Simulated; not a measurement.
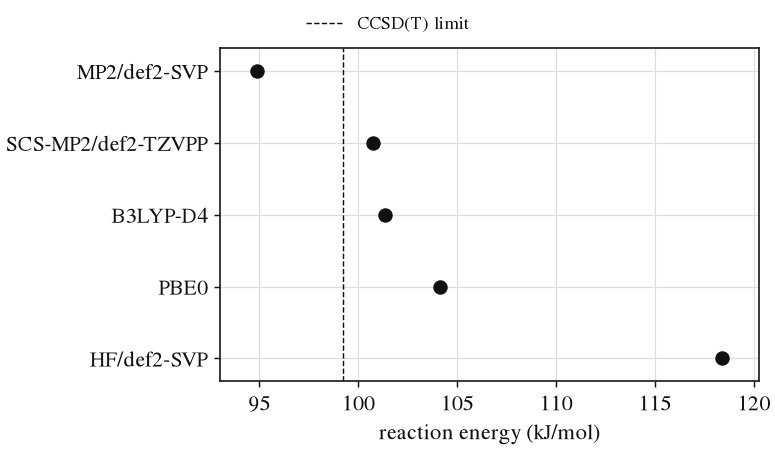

Electronic reaction energy of SiH₃O₃Cl (O[Si](O)(O)Cl) + C₃H₇ClMg (C[CH](C)[Mg][Cl]) → SiH₂O₂Cl₂ (O[Si](O)(Cl)Cl) + C₃H₈MgO (C[CH](C)[Mg][OH]) (SMILES in brackets) at several levels (functionals in def2-TZVPP unless a basis is named), isolated molecules at PBE0-D4 triple-zeta geometries, minima by their frequencies, no zero-point or thermal terms. The line is frozen-core CCSD(T) at the basis limit (MP2 extrapolated from triple and quadruple zeta, plus CCSD(T) less MP2 in a smaller set). No dispersion term is added to PBE0. The distance of MP2/def2-SVP, SCS-MP2/def2-TZVPP and HF/def2-SVP to the limit includes basis error. The limit lies 5.2 kJ/mol from CCSD(T)/def2-TZVPP, so the line itself is uncertain by a part of that.

**What range do the values span, the line included?**

From 94.9 kJ/mol (MP2/def2-SVP) to 118.4 kJ/mol (HF/def2-SVP).

**Give the values.**

```
             level  kJ/mol  less CCSD(T) limit
      MP2/def2-SVP    94.9                −4.3
SCS-MP2/def2-TZVPP   100.8                 1.5
          B3LYP-D4   101.4                 2.1
              PBE0   104.1                 4.9
       HF/def2-SVP   118.4                19.2
     CCSD(T) limit    99.2                 0.0
```

Caveats: outer-core shells are correlated without core-valence functions, which makes the correlated values less sure; one conformer of each flexible molecule.
